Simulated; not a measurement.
# Distances in 75SiO₂–12Al₂O₃–12CaO (mol %) glass

A 75SiO₂–12Al₂O₃–12CaO (mol %) glass at 2.59 g/cm³. The cell comes from a melt at 4500 K, run with the pair potential of Pedone and co-workers (2006) and cooled to 300 K at 20 K/ps. After that cell and atoms were relaxed with PBE. g(r) compares the number of pairs at each distance with that of a uniform spread of atoms; distances are smeared by 0.05 Å. Other pairs aren't drawn.

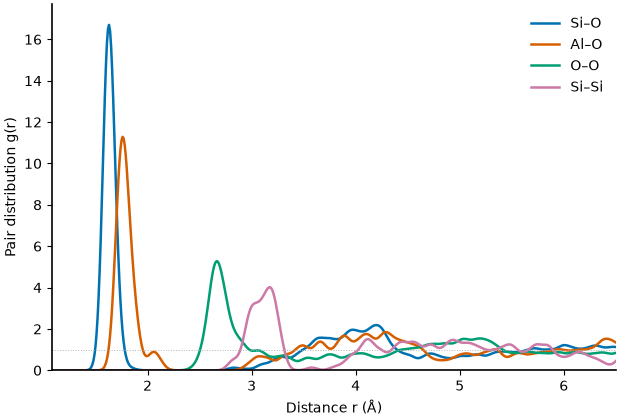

The Si–O bonds average 1.64 Å, with a spread of 0.04 Å, and no Si–O pair lies between 1.85 and 2.82 Å, so neighbours can be counted without a choice of cutoff: every Si atom has four. The first O–O peak is at 2.67 Å, 1.63 times the bond length; in a regular tetrahedron the edge is 1.63 times the distance from the centre to a corner. The Al–O bonds average 1.81 Å, with a spread of 0.10 Å, and no Al–O pair lies between 2.14 and 2.95 Å, so neighbours can be counted without a choice of cutoff: 4.21 for each Al atom on average. Real glass of this kind has fewer aluminium atoms without exactly four oxygens; some of these come from the fast quench. Beyond 6.5 Å, half the width of the box, the cell's own copies would show.

Values given without a source come from calculations.

Measured cost: 21 min on 4 threads of Arm Neoverse V1, shared host (cell relaxation, PBE, CaAl2Si6O16, 175 atoms, k-mesh 1×1×1, cutoff 420 eV).
